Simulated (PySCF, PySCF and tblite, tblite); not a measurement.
# 2-bromo-3-methylbutane (C₅H₁₁Br): a path driven as rotation about a bond, and NMR exchange, part 2 of 2

PySCF and tblite. Atoms count from 0. Earlier steps stand in the parts before.

### Step 7. Shieldings, saddle of leg 1: PBE0/pcSseg-1

What the job is given:

```
{"job": {"kind": "nmr", "xc": "PBE0", "basis": "pcSseg-1", "pop": false}, "charge": 0, "multiplicity": 1}
C      0.812284     1.539012     0.459082
C      0.489516     0.155282    -0.098239
C      1.495457    -0.864902     0.437713
C     -0.944440    -0.347140     0.176360
C     -1.725230    -0.600279    -1.101150
Br    -2.026532     0.865337     1.306987
H      0.756322     1.544256     1.545381
H      1.821700     1.821547     0.167546
H      0.125435     2.288076     0.071980
H      0.605210     0.208213    -1.187613
H      1.312534    -1.851018     0.014928
H      2.508067    -0.565959     0.177545
H      1.428106    -0.932982     1.521874
H     -0.907318    -1.260789     0.773564
H     -2.722637    -0.975748    -0.879444
H     -1.823840     0.317436    -1.678794
H     -1.204633    -1.340343    -1.707720
```

The program printed:

```text
coarse grid: 60424 points
cycle   1  E = -2770.4230204917  dE = -8.410e-01  |g| = 7.675e-01  |ddm| = 3.506e+00
cycle   2  E = -2770.4251939085  dE = -2.173e-03  |g| = 5.074e-01  |ddm| = 6.491e-01
cycle   3  E = -2770.4668991765  dE = -4.171e-02  |g| = 1.311e-01  |ddm| = 4.149e-01
cycle   4  E = -2770.4710180079  dE = -4.119e-03  |g| = 2.161e-02  |ddm| = 1.231e-01
cycle   5  E = -2770.4710982433  dE = -8.024e-05  |g| = 5.339e-03  |ddm| = 1.945e-02
cycle   6  E = -2770.4711049782  dE = -6.735e-06  |g| = 9.417e-04  |ddm| = 5.261e-03
final grid: 128208 points
cycle   7  E = -2770.4710996487  dE =  1.278e-07  |g| = 1.237e-03  |ddm| = 2.659e-03
cycle   8  E = -2770.4710991718  dE =  4.768e-07  |g| = 1.853e-03  |ddm| = 3.054e-03
cycle   9  E = -2770.4711000602  dE = -8.884e-07  |g| = 1.526e-04  |ddm| = 1.814e-03
cycle  10  E = -2770.4711000650  dE = -4.797e-09  |g| = 2.211e-05  |ddm| = 1.287e-04
cycle  11  E = -2770.4711000651  dE = -1.164e-10  |g| = 2.203e-06  |ddm| = 2.378e-05
converged SCF energy = -2770.4711000651

GIAO shielding tensors (ppm)
atom      isotropic    diamagn.    paramagn.     s11        s22        s33       span
  0 C      160.526     246.265     -85.739    142.910    163.747    174.922     32.013
  1 C      148.336     245.262     -96.926    129.432    146.094    169.481     40.049
  2 C      161.110     247.928     -86.818    139.604    158.219    185.507     45.903
  3 C      115.458     244.148    -128.690     69.040    125.577    151.758     82.717
  4 C      155.220     246.654     -91.434    129.031    155.003    181.626     52.595
  5 Br    2190.349    3123.330    -932.981   1703.623   1939.890   2927.534   1223.911
  6 H       30.532      30.274       0.258     26.121     30.722     34.752      8.630
  7 H       30.790      29.702       1.088     25.953     28.165     38.252     12.299
  8 H       30.011      30.120      -0.109     24.645     30.125     35.263     10.618
  9 H       30.184      32.955      -2.771     26.267     29.521     34.763      8.497
 10 H       30.622      30.656      -0.034     25.960     28.722     37.185     11.225
 11 H       30.710      30.086       0.624     25.877     28.010     38.243     12.366
 12 H       30.750      30.605       0.145     26.903     29.436     35.911      9.008
 13 H       27.772      31.511      -3.739     23.068     26.741     33.506     10.438
 14 H       29.944      29.010       0.933     24.587     28.479     36.765     12.178
 15 H       30.034      29.812       0.222     26.775     28.197     35.131      8.356
 16 H       30.262      29.947       0.315     25.208     27.899     37.680     12.472
```

It took 25 s on 1 thread of Arm Neoverse V2, shared host; peak memory 0.99 GiB.

In short: HOMO -7.66 eV, LUMO 0.16 eV; dipole 2.19 D.

Orbitals, density, ELF and potential are computed afterwards from the orbital file.

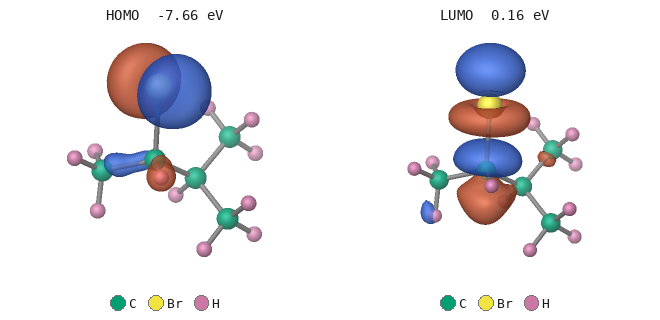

Frontier orbitals at PBE0/pcSseg-1; each surface holds 70 % of the orbital's density, blue and red mark the sign.

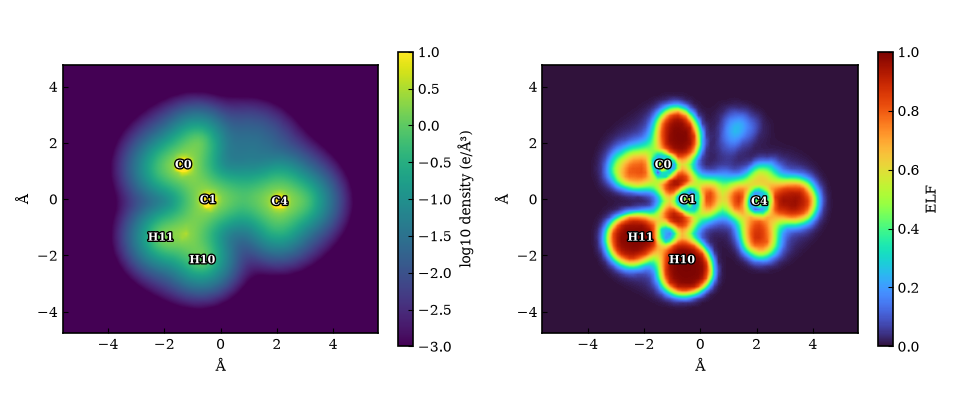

Density (left) and ELF (right) in a plane through or near 5 of the atoms.

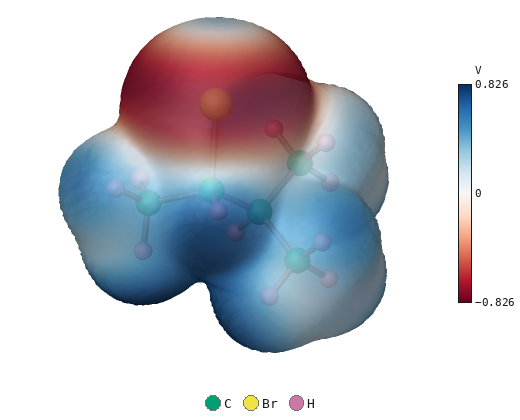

The potential that a unit positive charge feels on the 0.002 e/bohr³ surface, from -0.78 V near Br5 to 0.83 V near H16.

### Step 8. Shieldings, end: PBE0/pcSseg-1

What the job is given:

```
{"job": {"kind": "nmr", "xc": "PBE0", "basis": "pcSseg-1", "pop": false}, "charge": 0, "multiplicity": 1}
C      0.919901     1.435921     1.097777
C      0.422613     0.425242     0.065658
C      1.336441    -0.801967     0.074911
C     -1.023064     0.015737     0.349100
C     -1.572375    -1.051232    -0.579573
Br    -2.196758     1.604666     0.186540
H      0.903765     0.998759     2.094987
H      1.941235     1.731561     0.870100
H      0.303777     2.331799     1.102997
H      0.464052     0.885564    -0.928447
H      1.122432    -1.467426    -0.756768
H      2.372858    -0.484019    -0.008229
H      1.223714    -1.354708     1.005790
H     -1.130301    -0.292671     1.392225
H     -2.636851    -1.196050    -0.404240
H     -1.431848    -0.763001    -1.620033
H     -1.069547    -1.999749    -0.404516
```

The program printed:

```text
coarse grid: 60424 points
cycle   1  E = -2770.4310005508  dE = -8.343e-01  |g| = 7.658e-01  |ddm| = 3.493e+00
cycle   2  E = -2770.4335715815  dE = -2.571e-03  |g| = 5.040e-01  |ddm| = 6.432e-01
cycle   3  E = -2770.4741781035  dE = -4.061e-02  |g| = 1.326e-01  |ddm| = 4.144e-01
cycle   4  E = -2770.4783774472  dE = -4.199e-03  |g| = 2.125e-02  |ddm| = 1.311e-01
cycle   5  E = -2770.4784656956  dE = -8.825e-05  |g| = 5.634e-03  |ddm| = 2.348e-02
cycle   6  E = -2770.4784730692  dE = -7.374e-06  |g| = 9.965e-04  |ddm| = 5.144e-03
final grid: 128208 points
cycle   7  E = -2770.4785073165  dE =  9.581e-08  |g| = 1.301e-03  |ddm| = 3.081e-03
cycle   8  E = -2770.4785068258  dE =  4.906e-07  |g| = 1.909e-03  |ddm| = 2.852e-03
cycle   9  E = -2770.4785077021  dE = -8.763e-07  |g| = 1.302e-04  |ddm| = 1.806e-03
cycle  10  E = -2770.4785077068  dE = -4.654e-09  |g| = 1.646e-05  |ddm| = 1.421e-04
cycle  11  E = -2770.4785077068  dE = -4.184e-11  |g| = 2.527e-06  |ddm| = 1.389e-05
converged SCF energy = -2770.4785077068

GIAO shielding tensors (ppm)
atom      isotropic    diamagn.    paramagn.     s11        s22        s33       span
  0 C      160.892     246.571     -85.679    143.800    153.039    185.838     42.037
  1 C      144.382     245.611    -101.228    129.891    141.724    161.532     31.641
  2 C      164.655     248.204     -83.549    152.564    156.249    185.150     32.585
  3 C      115.069     246.100    -131.030     73.694    121.675    149.839     76.145
  4 C      159.082     246.444     -87.362    141.196    153.801    182.249     41.052
  5 Br    2109.198    3123.669   -1014.470   1598.076   1760.763   2968.757   1370.681
  6 H       31.062      30.229       0.832     28.137     28.359     36.688      8.551
  7 H       30.725      29.722       1.003     26.238     27.970     37.968     11.730
  8 H       29.487      29.759      -0.272     22.785     31.891     33.785     10.999
  9 H       30.042      32.010      -1.968     26.983     29.862     33.281      6.298
 10 H       30.368      31.159      -0.791     24.934     29.590     36.581     11.647
 11 H       30.637      30.396       0.241     25.816     28.393     37.701     11.885
 12 H       31.188      31.081       0.107     27.746     28.873     36.945      9.199
 13 H       28.083      31.536      -3.453     24.600     26.921     32.727      8.128
 14 H       29.833      28.972       0.861     24.339     28.845     36.316     11.977
 15 H       30.171      29.862       0.309     27.338     27.748     35.426      8.088
 16 H       30.083      30.182      -0.098     24.223     28.919     37.109     12.886
```

Run time: 19 s. Hardware: 1 thread of Arm Neoverse V2, shared host; peak memory 0.99 GiB.

Key values: HOMO -7.69 eV, LUMO 0.11 eV; dipole 2.27 D.

### Step 9. Kinetics and line shapes

What the job is given:

```
{"job": {"smiles": "CC(C)C(C)Br", "charge": 0, "mult": 1, "motion": "rotation", "what": "crowded single bond", "atoms": [1, 3], "drives": [{"terms": [["t", [0, 1, 3, 4], 0.1111111111111111], ["t", [0, 1, 3, 5], 0.1111111111111111], ["t", [0, 1, 3, 13], 0.1111111111111111], ["t", [2, 1, 3, 4], 0.1111111111111111], ["t", [2, 1, 3, 5], 0.1111111111111111], ["t", [2, 1, 3, 13], 0.1111111111111111], ["t", [9, 1, 3, 4], 0.1111111111111111], ["t", [9, 1, 3, 5], 0.1111111111111111], ["t", [9, 1, 3, 13], 0.1111111111111111]], "by": 120, "n": 8}], "study": "path", "level": {"kind": "nmr", "xc": "PBE0", "basis": "pcSseg-1"}, "fields": [60, 100, 360], "first": 3, "seed": 293, "kind": "path"}, "charge": 0, "multiplicity": 1}
C      0.672889     1.420616     0.210209
C      0.590907    -0.096701     0.068267
C      1.551822    -0.774100     1.043397
C     -0.829322    -0.639277     0.237980
C     -1.823717    -0.130554    -0.789141
Br    -1.531442    -0.222145     2.037451
H      0.323383     1.732328     1.192233
H      1.704709     1.745236     0.098800
H      0.078385     1.923086    -0.548791
H      0.890140    -0.367803    -0.953433
H      1.509357    -1.857214     0.941671
H      2.572331    -0.452752     0.849632
H      1.302032    -0.513482     2.069763
H     -0.799011    -1.732141     0.216169
H     -2.787173    -0.620428    -0.660476
H     -1.973862     0.942163    -0.692574
H     -1.458424    -0.344801    -1.792673
```

The program printed:

```text
stationary points (kcal/mol above the start)
  n  kind          group   xTB      DFT    lowest mode
  0  minimum      C1       0.00     0.00      70.9
  1  saddle       C1       3.62     5.71     -69.9
  2  minimum      C1       0.24     1.00      68.5

GFN2-xTB energies: T/K, barrier G, reaction G (kcal/mol), k forward, k back (1/s)
 150.00     4.00     0.30   4.69e+06    1.3e+07
 200.00     4.14     0.31   1.26e+08   2.72e+08
 250.00     4.29     0.31   9.22e+08   1.72e+09
 298.15     4.46     0.31   3.37e+09    5.7e+09
 350.00     4.64     0.32   9.21e+09   1.45e+10
 400.00     4.83     0.32   1.91e+10   2.85e+10
 500.00     5.23     0.32   5.38e+10   7.45e+10

PBE0/pcSseg-1 + D3(BJ) energies: T/K, barrier G, reaction G (kcal/mol), k forward, k back (1/s)
 150.00     6.08     1.06   4.28e+03   1.49e+05
 200.00     6.22     1.06   6.62e+05   9.52e+06
 250.00     6.38     1.06   1.38e+07   1.17e+08
 298.15     6.54     1.07   9.96e+07   6.02e+08
 350.00     6.73     1.07   4.59e+08   2.13e+09
 400.00     6.92     1.07   1.38e+09   5.33e+09
 500.00     7.32     1.08   6.59e+09   1.95e+10
```

Barriers by level (kcal/mol; entropies in cal/(mol K)). Zero-point and thermal terms come from xTB in every row. ΔG‡ leaves symmetry out; the rate counts one path; effective ΔG‡, where given, is the barrier that would give that rate by Eyring's equation alone:

```tsv
level	ΔE‡	with zero-point	ΔH‡	ΔS‡	ΔG‡ (298 K)	ΔE of reaction	k at 298 K (1/s)	effective ΔG‡
GFN2-xTB	3.62	3.78	3.15	-4.4	4.46	0.24	3.4e+09	4.46
PBE0/pcSseg-1 + D3(BJ)	5.70	5.86	5.24	-4.4	6.54	1.00	1e+08	6.54
```

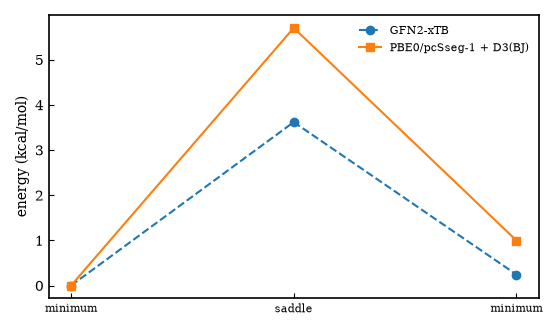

The xTB stationary points, at both levels.

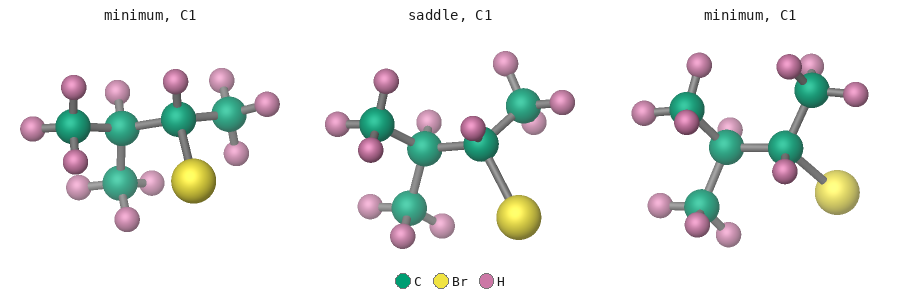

The stationary points in order.

Sites that the driver pairs across this motion, and where their lines would merge (no couplings; faster rotations or exchange between molecules can average them sooner):

```tsv
nucleus	sites: shielding (ppm)	proton frequency (MHz)	spread (Hz)	coalescence (K)	lines at 298 K
¹³C	C0: 170.9; C0 (end): 160.9	360	904	not given	–
¹³C	C1: 147.5; C1 (end): 144.4	360	282	not given	–
¹³C	C2: 161.8; C2 (end): 164.7	360	260	not given	–
¹H	H13: 27.49; H13 (end): 28.08	360	213	not given	–
¹H	H6, H7, H8: 30.62; H6, H7, H8 (end): 30.42	360	70	not given	–
¹H	H10, H11, H12: 30.54; H10, H11, H12 (end): 30.73	360	69	not given	–
¹³C	C3: 114.6; C3 (end): 115.1	360	44	not given	–
```

A dash: the driver gave no coalescence for this row (it judged the minor form too scarce).

Rows that set an atom against itself at the end compare its shielding in the two forms.

### Step 10. What came out

What follows sums up all 2 parts.

```
                        quantity                             value
barrier (PBE0/pcSseg-1 + D3(BJ))  ΔE‡ 5.7, ΔG‡(298 K) 6.5 kcal/mol
              barrier (GFN2-xTB)                  ΔE‡ 3.6 kcal/mol
                   rate at 298 K                         1e+08 s⁻¹
                 end of the path       1.0 kcal/mol from the start
```

What this shows: The barrier is 5.7 kcal/mol at the DFT level (xTB: 3.6); with thermal terms and the count of paths the DFT value gives a rate of 1e+08 s⁻¹ at 298 K. An error of 1.4 kcal/mol changes that rate tenfold.
